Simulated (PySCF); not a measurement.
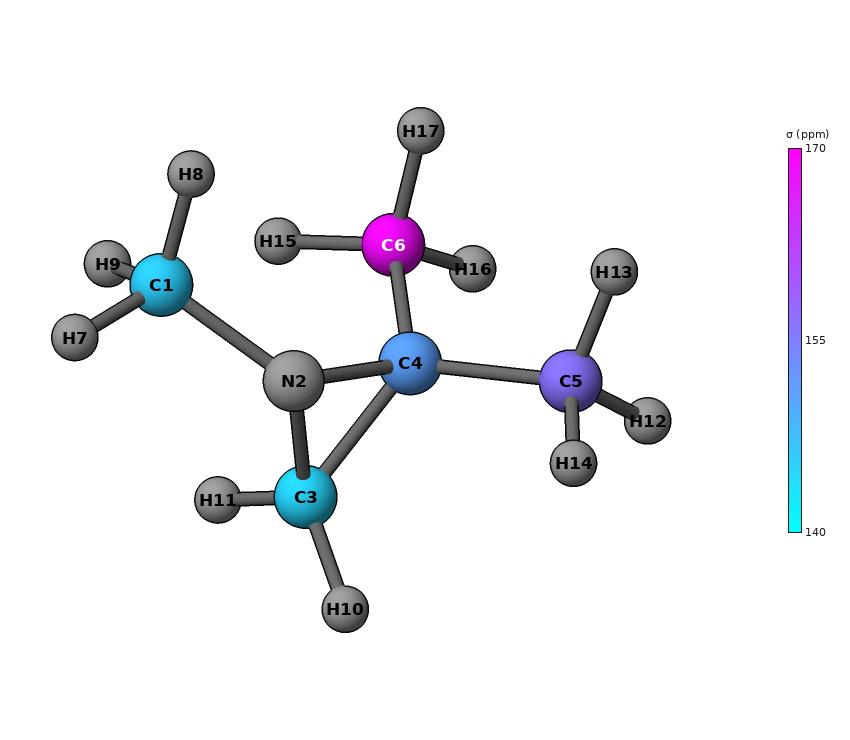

Atoms are coloured by their isotropic NMR shieldings (C only, the others grey). The computed structure is the end point of a PBE0-D3(BJ)/def2-SVP optimisation. No frequency run is at hand to confirm it as a minimum. Method: GIAO PBE0/pcSseg-1 NMR shielding, non-relativistic, IEF-PCM acetone (PySCF 2.14.0).

List the isotropic NMR shieldings of the C atoms.

```
atom  σ (ppm)
  C1    145.4
  C3    144.6
  C4    151.0
  C5    156.4
  C6    168.7
```

Time and hardware: the PBE0/pcSseg-1 NMR shielding run behind this (17 atoms in its input) took 45 s of wall time on one thread (processor not recorded).
